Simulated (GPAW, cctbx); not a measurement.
# Structure factors of WSi₂ by PBE, LDA, RPBE and r²SCAN

WSi₂ (space group I4/mmm, No. 139), a = 3.232 Å and c = 7.876 Å. The same cell was run with PBE, LDA, RPBE and r²SCAN in GPAW, and the bars show how far three structure factors of the conventional cell lie from those by PBE. The geometry is the one relaxed with PBE. Core electrons are frozen as in free atoms, for r²SCAN as in those by PBE.

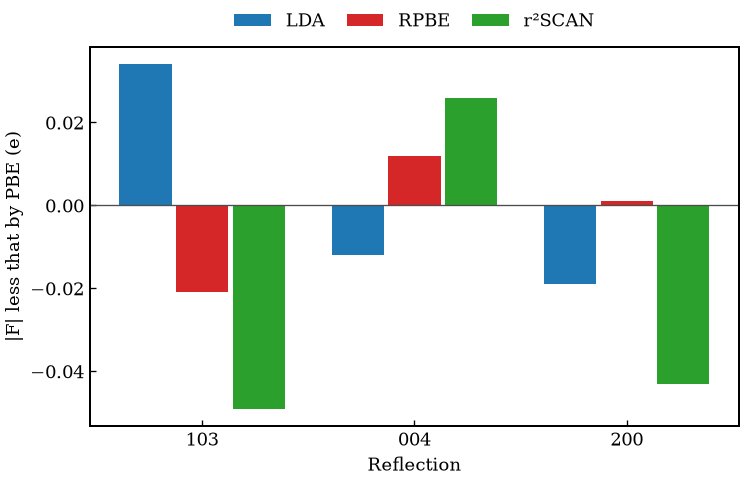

| functional | F(103) (e) | F(004) (e) | F(200) (e) |
| --- | --- | --- | --- |
| PBE | 153.459 | 98.079 | 141.644 |
| LDA | 153.493 | 98.067 | 141.625 |
| RPBE | 153.438 | 98.091 | 141.645 |
| r²SCAN | 153.410 | 98.105 | 141.601 |

The largest difference is −0.049 e, by r²SCAN on 103. For comparison, bonding itself changes |F| of 103 by −0.628 e with PBE, so the choice of functional is a small correction to it.

Unless a measurement is named, the values are calculated.

Wall times of the underlying runs (Si2W), on shared hosts:

| program | run | level | atoms | k-mesh | cutoff | hardware | runs | wall time |
| --- | --- | --- | --- | --- | --- | --- | --- | --- |
| GPAW | SCF and density | PBE | 3 | 8×8×8 | 450 eV | 4 MPI ranks of Arm Neoverse V2 | 1 | 8.7 s |
| GPAW | SCF and density | LDA | 3 | 8×8×8 | 450 eV | 4 MPI ranks of Arm Neoverse V2 | 1 | 8.3 s |
| GPAW | SCF and density | RPBE | 3 | 8×8×8 | 450 eV | 4 MPI ranks of Arm Neoverse V2 | 1 | 8.7 s |
| cctbx | structure factors | – | – | – | – | 1 thread of Arm Neoverse V2 | 2 | 0.17 to 0.18 s each |
| GPAW | SCF and density | r2SCAN | 3 | 8×8×8 | 450 eV | 4 MPI ranks of Arm Neoverse V2 | 1 | 24 s |

Each time is that of one step. Some steps read the files of earlier runs, which need not all be listed here.
